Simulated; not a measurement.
## Geometry relaxation, with input and output: C2H10OSi2 (part 2 of 2)

The same run, continued: C2H10OSi2; RKS LDA/STO-3G. It belongs to a series of runs on one base structure; here: end point B relaxed.

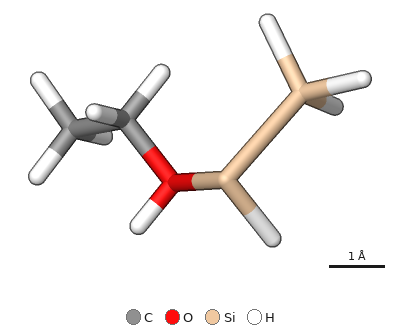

**Figure 1.** The geometry at step 18 of the log (stick view, seen at a tilt).

### Trajectory as extended XYZ, continued
```
15
Properties=species:S:1:pos:R:3:forces:R:3 step=8 energy=-19698.77468
C    -2.3510   -0.5262   -1.0352   -0.0215  -0.0223   0.0105
C    -1.0049   -0.7810   -0.3478    0.0236   0.0210  -0.0034
O    -0.0032    0.2309   -0.7751   -0.0266  -0.0634  -0.1286
Si    1.7948   -0.3154   -0.1975    0.0071   0.0369  -0.0212
Si    1.7930    1.3136    1.4220    0.0134  -0.0383  -0.0367
H    -2.2477   -0.5732   -2.1324    0.0091  -0.0068  -0.0097
H    -3.0675   -1.3048   -0.7248    0.0004   0.0281   0.0105
H    -2.7522    0.4600   -0.7527   -0.0052  -0.0013  -0.0096
H    -0.6025   -1.7993   -0.5643   -0.0201   0.0105   0.0157
H    -1.0760   -0.6604    0.7547    0.0130   0.0082  -0.0281
H     0.0015    0.1363   -1.8012   -0.0015   0.0134   0.1590
H     2.2845    0.6636   -1.2190    0.0150   0.0088   0.0413
H     1.4752    2.6757    1.0184   -0.0091   0.0123  -0.0040
H     0.8827    1.0515    2.5256   -0.0106  -0.0231  -0.0086
H     3.0975    1.4111    2.0538    0.0129   0.0160   0.0127
15
Properties=species:S:1:pos:R:3:forces:R:3 step=10 energy=-19698.79103
C    -2.3215   -0.4924   -0.9849   -0.0807  -0.0096  -0.0895
C    -0.9594   -0.6981   -0.3093    0.1646  -0.0183   0.0057
O     0.0627    0.2003   -0.9190   -0.1247  -0.0332   0.0388
Si    1.8774   -0.2658   -0.3429    0.0544  -0.0134   0.0070
Si    1.7208    1.2237    1.3993   -0.0517   0.0357   0.0456
H    -2.2549   -0.7051   -2.0720   -0.0382   0.0400   0.2416
H    -3.0566   -1.1895   -0.5381    0.1203   0.1278  -0.0783
H    -2.6777    0.5438   -0.8377    0.0414  -0.1442  -0.0442
H    -0.6092   -1.7588   -0.3871   -0.0172   0.1502   0.0137
H    -0.9787   -0.4131    0.7703    0.0327  -0.0115  -0.2167
H     0.0367   -0.0364   -1.9203   -0.0810  -0.0425   0.1155
H     2.3274    0.8173   -1.2744   -0.0231  -0.0103   0.0444
H     1.2887    2.5848    1.1008    0.0259  -0.0531   0.0009
H     0.7866    0.7884    2.4303    0.0353   0.0039  -0.0326
H     2.9821    1.3832    2.1094   -0.0580  -0.0215  -0.0520
15
Properties=species:S:1:pos:R:3:forces:R:3 step=12 energy=-19698.79985
C    -2.2901   -0.4760   -0.9475   -0.0583  -0.0448   0.0050
C    -0.9087   -0.6346   -0.2993   -0.0525   0.1381  -0.0369
O     0.0839    0.2259   -1.0018   -0.0407  -0.3026  -0.2046
Si    1.8999   -0.2469   -0.4127   -0.0377  -0.0397  -0.0908
Si    1.6427    1.1464    1.3967    0.0702   0.0977  -0.0888
H    -2.2693   -0.7980   -2.0055    0.0080   0.0258   0.1056
H    -3.0158   -1.1115   -0.4088    0.0478   0.0802  -0.0462
H    -2.6267    0.5741   -0.8961    0.0181  -0.0884  -0.0003
H    -0.5594   -1.6951   -0.3063    0.0434   0.0646  -0.0216
H    -0.8910   -0.2650    0.7498   -0.0130  -0.0244  -0.0268
H     0.0184   -0.1066   -1.9788    0.0597   0.1146   0.2458
H     2.3609    0.8780   -1.2918   -0.0236  -0.0017   0.1659
H     1.1823    2.4967    1.1043   -0.0204   0.0097   0.0601
H     0.7042    0.6646    2.4045    0.0550  -0.0123  -0.0714
H     2.8928    1.3303    2.1180   -0.0559  -0.0168   0.0049
15
Properties=species:S:1:pos:R:3:forces:R:3 step=14 energy=-19698.81114
C    -2.2866   -0.4670   -0.9397    0.0084  -0.0078   0.0188
C    -0.9032   -0.6090   -0.2951    0.0229   0.0334  -0.0010
O     0.0978    0.1983   -1.0394    0.0204  -0.0028   0.0352
Si    1.9221   -0.2274   -0.4473   -0.0303  -0.0376   0.0087
Si    1.6307    1.1284    1.3808    0.0026   0.0040  -0.0091
H    -2.2784   -0.8460   -1.9760   -0.0053  -0.0060   0.0123
H    -3.0162   -1.0567   -0.3610   -0.0032   0.0017  -0.0046
H    -2.6082    0.5868   -0.9437    0.0050  -0.0001  -0.0011
H    -0.5632   -1.6710   -0.2555    0.0048   0.0084  -0.0089
H    -0.8722   -0.1946    0.7364   -0.0144  -0.0048  -0.0140
H     0.0351   -0.1730   -1.9943   -0.0048  -0.0147  -0.0523
H     2.3596    0.9407   -1.2698   -0.0016   0.0193  -0.0121
H     1.1249    2.4736    1.1459   -0.0113   0.0016   0.0140
H     0.7124    0.5792    2.3687   -0.0001   0.0043   0.0028
H     2.8695    1.3201    2.1145    0.0069   0.0009   0.0114
15
Properties=species:S:1:pos:R:3:forces:R:3 step=16 energy=-19698.81186
C    -2.2850   -0.4673   -0.9376    0.0055  -0.0049   0.0022
C    -0.8994   -0.6001   -0.2964    0.0018   0.0113  -0.0019
O     0.0996    0.2021   -1.0485   -0.0002  -0.0016   0.0257
Si    1.9201   -0.2269   -0.4528   -0.0026  -0.0089   0.0027
Si    1.6267    1.1223    1.3809    0.0010   0.0062   0.0061
H    -2.2825   -0.8657   -1.9666   -0.0026  -0.0001   0.0103
H    -3.0135   -1.0448   -0.3454    0.0003   0.0028   0.0000
H    -2.6042    0.5870   -0.9595    0.0023  -0.0013   0.0002
H    -0.5562   -1.6608   -0.2499    0.0022   0.0021  -0.0018
H    -0.8677   -0.1786    0.7320   -0.0058   0.0020  -0.0076
H     0.0358   -0.1769   -2.0007   -0.0032  -0.0094  -0.0389
H     2.3596    0.9444   -1.2708    0.0029   0.0054  -0.0020
H     1.1140    2.4669    1.1557   -0.0033  -0.0050   0.0059
H     0.7116    0.5660    2.3682    0.0030   0.0013  -0.0010
H     2.8654    1.3148    2.1156   -0.0014   0.0000   0.0002
15
Properties=species:S:1:pos:R:3:forces:R:3 step=18 energy=-19698.81242
C    -2.2817   -0.4653   -0.9338   -0.0107  -0.0011  -0.0091
C    -0.8929   -0.5830   -0.2975    0.0016  -0.0094   0.0005
O     0.1045    0.2010   -1.0703   -0.0103   0.0091   0.0092
Si    1.9240   -0.2191   -0.4674    0.0094   0.0000   0.0037
Si    1.6164    1.1073    1.3816   -0.0016   0.0038   0.0033
H    -2.2903   -0.9013   -1.9475   -0.0002   0.0081   0.0157
H    -3.0090   -1.0160   -0.3147    0.0086   0.0089  -0.0086
H    -2.5946    0.5899   -0.9912    0.0024  -0.0137   0.0005
H    -0.5489   -1.6422   -0.2282   -0.0045   0.0038   0.0017
H    -0.8572   -0.1386    0.7210    0.0004   0.0014  -0.0053
H     0.0389   -0.1985   -2.0145   -0.0024  -0.0058  -0.0094
H     2.3615    0.9641   -1.2695    0.0029   0.0004   0.0004
H     1.0840    2.4476    1.1756    0.0005  -0.0068  -0.0002
H     0.7137    0.5289    2.3677    0.0044  -0.0009  -0.0009
H     2.8558    1.3076    2.1131   -0.0004   0.0024  -0.0014
15
Properties=species:S:1:pos:R:3:forces:R:3 step=20 energy=-19698.81268
C    -2.2816   -0.4610   -0.9380    0.0137  -0.0005   0.0212
C    -0.8940   -0.5733   -0.2978    0.0007   0.0195  -0.0002
O     0.1064    0.1970   -1.0799    0.0088  -0.0056  -0.0183
Si    1.9273   -0.2178   -0.4715   -0.0006   0.0077   0.0027
Si    1.6141    1.0964    1.3849   -0.0017  -0.0175   0.0159
H    -2.2923   -0.9164   -1.9420    0.0016  -0.0093  -0.0207
H    -3.0111   -0.9950   -0.3083   -0.0146  -0.0107   0.0049
H    -2.5896    0.5936   -1.0159    0.0008   0.0138  -0.0014
H    -0.5542   -1.6323   -0.2096    0.0020  -0.0014  -0.0060
H    -0.8585   -0.1118    0.7129   -0.0067  -0.0037   0.0094
H     0.0422   -0.2169   -2.0187    0.0014   0.0047   0.0135
H     2.3645    0.9751   -1.2595   -0.0023  -0.0066  -0.0110
H     1.0419    2.4214    1.1882   -0.0051  -0.0049   0.0004
H     0.7472    0.4922    2.3881    0.0094   0.0132  -0.0066
H     2.8620    1.3313    2.0917   -0.0075   0.0012  -0.0037
15
Properties=species:S:1:pos:R:3:forces:R:3 step=21 energy=-19698.81268
C    -2.2797   -0.4567   -0.9401    0.0070  -0.0008   0.0201
C    -0.8934   -0.5663   -0.2964   -0.0048   0.0229  -0.0011
O     0.1092    0.1976   -1.0824    0.0163  -0.0321  -0.0358
Si    1.9299   -0.2198   -0.4731   -0.0309  -0.0080   0.0010
Si    1.6074    1.0868    1.3869    0.0351   0.0107   0.0339
H    -2.2900   -0.9219   -1.9400    0.0023  -0.0029  -0.0068
H    -3.0117   -0.9830   -0.3061   -0.0081  -0.0051  -0.0032
H    -2.5850    0.5982   -1.0285    0.0037   0.0019  -0.0005
H    -0.5555   -1.6253   -0.2000    0.0049   0.0036  -0.0071
H    -0.8590   -0.0977    0.7112   -0.0071  -0.0065   0.0025
H     0.0452   -0.2232   -2.0185   -0.0031   0.0130   0.0203
H     2.3679    0.9732   -1.2608   -0.0055   0.0042   0.0130
H     1.0059    2.4001    1.1933    0.0001  -0.0199   0.0046
H     0.7693    0.4703    2.4083    0.0247   0.0169  -0.0359
H     2.8637    1.3499    2.0708   -0.0345   0.0020  -0.0050
15
Properties=species:S:1:pos:R:3:forces:R:3 step=23 energy=-19698.81307
C    -2.2810   -0.4554   -0.9421    0.0014   0.0014   0.0052
C    -0.8958   -0.5668   -0.2963   -0.0022   0.0078   0.0001
O     0.1088    0.1971   -1.0799    0.0052  -0.0147  -0.0084
Si    1.9276   -0.2252   -0.4696   -0.0046   0.0052  -0.0037
Si    1.6146    1.0875    1.3877   -0.0047   0.0082   0.0340
H    -2.2882   -0.9161   -1.9444    0.0007   0.0015   0.0023
H    -3.0149   -0.9851   -0.3129    0.0007   0.0002  -0.0037
H    -2.5862    0.5999   -1.0268    0.0009  -0.0029   0.0002
H    -0.5585   -1.6263   -0.2029    0.0030   0.0022  -0.0011
H    -0.8633   -0.1014    0.7128   -0.0024  -0.0023  -0.0030
H     0.0445   -0.2214   -2.0167   -0.0001   0.0075   0.0118
H     2.3677    0.9672   -1.2568    0.0010  -0.0038  -0.0006
H     0.9968    2.3927    1.1902    0.0070  -0.0179   0.0011
H     0.7843    0.4678    2.4126    0.0176   0.0119  -0.0186
H     2.8680    1.3677    2.0696   -0.0237  -0.0044  -0.0155
15
Properties=species:S:1:pos:R:3:forces:R:3 step=25 energy=-19698.81330
C    -2.2804   -0.4494   -0.9460   -0.0009   0.0016  -0.0088
C    -0.8980   -0.5607   -0.2947    0.0009  -0.0081  -0.0037
O     0.1113    0.1966   -1.0787    0.0000   0.0023   0.0104
Si    1.9267   -0.2349   -0.4664    0.0016   0.0024   0.0023
Si    1.6147    1.0791    1.3903   -0.0030   0.0236   0.0199
H    -2.2828   -0.9112   -1.9480   -0.0013   0.0026   0.0046
H    -3.0180   -0.9783   -0.3204    0.0055   0.0027   0.0001
H    -2.5842    0.6060   -1.0338   -0.0020  -0.0023   0.0011
H    -0.5626   -1.6204   -0.1966   -0.0010  -0.0004   0.0045
H    -0.8688   -0.0919    0.7128    0.0040   0.0037  -0.0036
H     0.0455   -0.2234   -2.0144   -0.0025  -0.0010  -0.0047
H     2.3738    0.9570   -1.2504   -0.0001  -0.0004  -0.0019
H     0.9512    2.3618    1.1901    0.0141  -0.0260   0.0041
H     0.8243    0.4453    2.4367    0.0094   0.0061  -0.0089
H     2.8716    1.4068    2.0439   -0.0247  -0.0067  -0.0153
15
Properties=species:S:1:pos:R:3:forces:R:3 step=27 energy=-19698.81340
C    -2.2788   -0.4426   -0.9501   -0.0003  -0.0024  -0.0025
C    -0.8990   -0.5533   -0.2937    0.0041  -0.0001  -0.0007
O     0.1152    0.1942   -1.0803   -0.0029   0.0052   0.0023
Si    1.9270   -0.2444   -0.4643    0.0038   0.0134   0.0083
Si    1.6108    1.0689    1.3921    0.0105  -0.0004   0.0170
H    -2.2788   -0.9084   -1.9500   -0.0003  -0.0014  -0.0020
H    -3.0187   -0.9680   -0.3246   -0.0021  -0.0008   0.0031
H    -2.5815    0.6126   -1.0430    0.0004   0.0025   0.0001
H    -0.5668   -1.6131   -0.1847   -0.0042   0.0002  -0.0004
H    -0.8713   -0.0755    0.7095    0.0009   0.0014   0.0027
H     0.0469   -0.2288   -2.0142   -0.0009  -0.0049  -0.0094
H     2.3803    0.9506   -1.2400   -0.0017  -0.0046  -0.0097
H     0.9012    2.3264    1.1942    0.0057  -0.0153   0.0023
H     0.8668    0.4190    2.4620    0.0052   0.0101  -0.0073
H     2.8710    1.4448    2.0116   -0.0182  -0.0030  -0.0038
```

The run was set up as follows.

### Input
```yaml
crystal:
  periodic: [false, false, false]
  atoms:
    - { symbol: C, position_ang: [-2.2934, -0.6404, -1.0193] }
    - { symbol: C, position_ang: [-1.0141, -0.8704, -0.3551] }
    - { symbol: O, position_ang: [-0.0804, 0.0392, -0.8986] }
    - { symbol: Si, position_ang: [1.5884, -0.0032, -0.3052] }
    - { symbol: Si, position_ang: [1.7963, 1.4001, 1.488] }
    - { symbol: H, position_ang: [-2.257, -0.7084, -2.1165] }
    - { symbol: H, position_ang: [-3.0887, -1.2686, -0.651] }
    - { symbol: H, position_ang: [-2.6206, 0.455, -0.8629] }
    - { symbol: H, position_ang: [-0.705, -1.8867, -0.5094] }
    - { symbol: H, position_ang: [-1.117, -0.7226, 0.7514] }
    - { symbol: H, position_ang: [0.05941, 0.61938, -1.6885] }
    - { symbol: H, position_ang: [2.4613, 0.3711, -1.3826] }
    - { symbol: H, position_ang: [1.4765, 2.8495, 1.1145] }
    - { symbol: H, position_ang: [0.8357, 1.0434, 2.6225] }
    - { symbol: H, position_ang: [3.1829, 1.305, 2.0372] }
basis:
  gaussian: { orbitals: STO-3G }
hamiltonian:
  xc: lda
relax:
  f_tol: 0.02
  max_steps: 50
```

Launched with:
```bash
dft run input.yaml --threads 1 --pin off --max-ram 2048MiB --backend cpu --events-out ev --progress --plain --runs-dir out
```

### Results in brief

- outcome: converged
- total energy: −19698.8134 eV
- mean-field energy: −19698.8134 eV
- largest force (length of the vector) at the end: 0.020 eV/Å
- hardware: 1 thread of Arm Neoverse V2, 24 GiB of memory available, shared host
- wall time: 57 s
- peak memory: 0.13 GiB
